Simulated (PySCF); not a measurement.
# Two runs on BSiNH₆O

System: BSiNH₆O.
Method of run 1: TDDFT LDA/def2-SVPD, vertical, gas phase, core orbitals frozen in the response (PySCF 2.14.0).

The geometry comes from this level: PBE0-D3(BJ)/def2-SVP. Text and figures count atoms from 1; the logs count them from 0 in places.

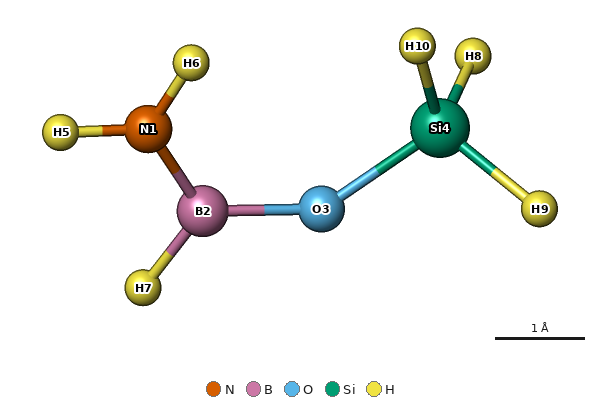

The input geometry (ball-and-stick view, seen at a tilt; atoms are numbered from 1 in the order of the input). Bond lengths as drawn: B–H 1.21 Å, B–N 1.40 Å, B–O 1.37 Å, H–N 1.01 Å, H–Si 1.49 to 1.50 Å and O–Si 1.66 Å.

### The input, run 1
```
{"job": {"kind": "uv", "xc": "LDA", "basis": "def2-SVPD", "ip": true}, "charge": 0, "multiplicity": 1}
N     -1.716258    -0.082111    -0.031895
B     -0.719461    -1.060116     0.087044
O      0.595184    -0.756711     0.332124
Si     1.562271     0.575909     0.525898
H     -2.679811    -0.327954    -0.207819
H     -1.554600     0.912716     0.058388
H     -1.022632    -2.227234    -0.029285
H      2.394124     0.772146    -0.696283
H      2.445802     0.358463     1.705009
H      0.744654     1.811591     0.753249
```

The first line tells a small driver script what to run in PySCF; the rest is the geometry in Å.

Command:
```bash
OMP_NUM_THREADS=1 python <driver script> task.json out
```

Hardware: 1 CPU thread, shared host.

### Output (run 1)
```
coarse grid: 8584 points
cycle   1  E = -445.1817928197  dE =  2.253e-01  |g| = 8.154e-01  |ddm| = 4.303e+00
cycle   2  E = -444.4624889145  dE =  7.193e-01  |g| = 2.009e+00  |ddm| = 2.915e+00
cycle   3  E = -445.3066990170  dE = -8.442e-01  |g| = 2.350e-01  |ddm| = 2.272e+00
cycle   4  E = -445.3142459859  dE = -7.547e-03  |g| = 1.497e-01  |ddm| = 3.508e-01
cycle   5  E = -445.3189234106  dE = -4.677e-03  |g| = 2.382e-02  |ddm| = 1.340e-01
cycle   6  E = -445.3190727629  dE = -1.494e-04  |g| = 6.517e-03  |ddm| = 3.904e-02
cycle   7  E = -445.3190855341  dE = -1.277e-05  |g| = 1.137e-03  |ddm| = 1.060e-02
cycle   8  E = -445.3190858399  dE = -3.059e-07  |g| = 2.183e-04  |ddm| = 2.125e-03
final grid: 77568 points
cycle   9  E = -445.3879603340  dE = -2.579e-05  |g| = 4.504e-03  |ddm| = 7.898e-02
cycle  10  E = -445.3879487603  dE =  1.157e-05  |g| = 8.685e-03  |ddm| = 1.143e-02
cycle  11  E = -445.3879644853  dE = -1.572e-05  |g| = 3.535e-04  |ddm| = 7.448e-03
cycle  12  E = -445.3879645202  dE = -3.496e-08  |g| = 1.003e-04  |ddm| = 7.035e-04
cycle  13  E = -445.3879645228  dE = -2.583e-09  |g| = 4.432e-05  |ddm| = 2.247e-04
cycle  14  E = -445.3879645232  dE = -3.482e-10  |g| = 1.397e-05  |ddm| = 5.226e-05
converged SCF energy = -445.3879645232

Static polarisability (au): isotropic 58.443, principal 49.430 57.088 68.812

Singlet excitations
state   eV       nm        f      main configurations
  1   6.0103    206.3   0.00688   H->L 1.00
  2   6.4886    191.1   0.01770   H-1->L 0.99
  3   6.6683    185.9   0.02764   H->L+2 0.89, H->L+1 0.11
  4   7.0500    175.9   0.06380   H->L+1 0.55, H->L+3 0.15
  5   7.0724    175.3   0.04384   H-1->L+2 0.70, H-1->L+1 0.22
  6   7.1223    174.1   0.01324   H-1->L+1 0.74, H-1->L+2 0.22
  7   7.2959    169.9   0.00043   H-2->L 0.70, H->L+3 0.13, H->L+4 0.10
  8   7.3439    168.8   0.00123   H->L+4 0.44, H->L+3 0.30, H-2->L 0.25
  9   7.3677    168.3   0.01354   H->L+5 0.65, H->L+4 0.21, H->L+3 0.10
 10   7.6480    162.1   0.02163   H-1->L+3 0.20, H->L+3 0.18, H->L+5 0.15

Triplet excitations (Tamm-Dancoff, eV): 5.9020 6.2558 6.2772 6.5549
Vertical ionisation energy (delta-SCF) = 10.0053 eV
```

For run 2 the input was changed thus:
```diff
-"xc": "LDA"
+"xc": "wB97X-D"
```

How does run 2 compare with run 1?

The total energies belong to different methods, so their difference says nothing on which is more stable or more accurate. The HOMO goes from −6.84 to −10.00 eV. The LUMO goes from −0.86 to 1.71 eV. The dipole moment goes from 2.01 to 1.96 D. The lowest excitation goes from 6.01 to 7.29 eV. The strongest computed line goes from 7.05 to 8.22 eV (the strongest in each run, whichever transition that is). The functional changes from LDA to wB97X-D. Exact exchange removes part of the self-interaction error of semilocal functionals, which pushes filled and empty levels apart. The SCF takes 12 iterations against 14.

### Output (run 2)
```
coarse grid: 8584 points
cycle   1  E = -447.6364836117  dE =  2.286e-01  |g| = 7.007e-01  |ddm| = 3.778e+00
cycle   2  E = -447.6041706157  dE =  3.231e-02  |g| = 8.508e-01  |ddm| = 1.694e+00
cycle   3  E = -447.7369246730  dE = -1.328e-01  |g| = 6.726e-02  |ddm| = 8.489e-01
cycle   4  E = -447.7376804242  dE = -7.558e-04  |g| = 3.741e-02  |ddm| = 1.331e-01
cycle   5  E = -447.7379946883  dE = -3.143e-04  |g| = 5.829e-03  |ddm| = 5.511e-02
cycle   6  E = -447.7380038460  dE = -9.158e-06  |g| = 9.853e-04  |ddm| = 1.515e-02
final grid: 77568 points
cycle   7  E = -447.7983826167  dE = -3.822e-05  |g| = 6.063e-03  |ddm| = 9.282e-02
cycle   8  E = -447.7983834324  dE = -8.157e-07  |g| = 5.997e-03  |ddm| = 1.830e-02
cycle   9  E = -447.7983906069  dE = -7.175e-06  |g| = 2.866e-04  |ddm| = 4.839e-03
cycle  10  E = -447.7983906419  dE = -3.504e-08  |g| = 1.252e-04  |ddm| = 1.614e-03
cycle  11  E = -447.7983906473  dE = -5.308e-09  |g| = 4.549e-05  |ddm| = 3.911e-04
cycle  12  E = -447.7983906478  dE = -5.372e-10  |g| = 2.040e-05  |ddm| = 8.968e-05
converged SCF energy = -447.7983906478

Static polarisability (au): isotropic 53.944, principal 46.480 53.159 62.192

Singlet excitations
state   eV       nm        f      main configurations
  1   7.2921    170.0   0.03959   H->L 0.88
  2   7.8416    158.1   0.01384   H-1->L 0.63, H-1->L+1 0.18
  3   7.9021    156.9   0.00856   H->L+1 0.38, H-2->L 0.23, H->L+2 0.17
  4   8.2217    150.8   0.14270   H->L+3 0.82
  5   8.2698    149.9   0.03169   H-1->L+3 0.72, H-1->L+4 0.10
  6   8.6034    144.1   0.01492   H->L+2 0.45, H->L+1 0.15
  7   8.6312    143.6   0.03389   H-1->L+1 0.51, H-1->L 0.23, H-3->L+1 0.08
  8   8.7625    141.5   0.00072   H-2->L 0.23, H-2->L+1 0.16, H->L+5 0.14
  9   8.8400    140.3   0.04806   H->L+4 0.30, H->L+1 0.16, H-2->L 0.15
 10   8.9147    139.1   0.00658   H->L+5 0.29, H->L+4 0.13, H-1->L+4 0.11

Triplet excitations (Tamm-Dancoff, eV): 6.9844 7.1167 7.5274 7.6303
Vertical ionisation energy (delta-SCF) = 10.4235 eV
```

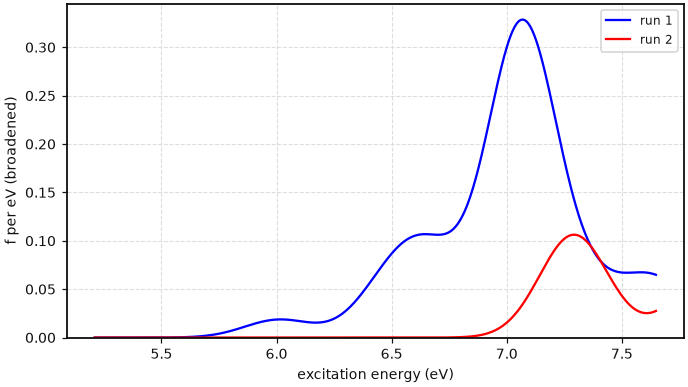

Absorption of the two runs from their computed states, each broadened by a Gaussian of 0.35 eV full width; the range ends where the shorter list of states ends.

### The two runs side by side

| quantity | run 1 | run 2 |
| --- | --- | --- |
| outcome | converged | converged |
| total energy (hartree) | −445.387965 | −447.798391 |
| HOMO (eV) | −6.84 | −10.00 |
| LUMO (eV) | −0.86 | 1.71 |
| dipole moment (D) | 2.01 | 1.96 |
| lowest excitation (eV) | 6.01 | 7.29 |
| SCF iterations | 14 | 12 |
| strongest computed line (eV) | 7.05 | 8.22 |
| basis functions | 135 | 135 |
| wall time (shared host) | 44 s | 55 s |

Hardware for the timed runs behind this: one thread of Arm Neoverse N1. The machines were shared with other jobs.
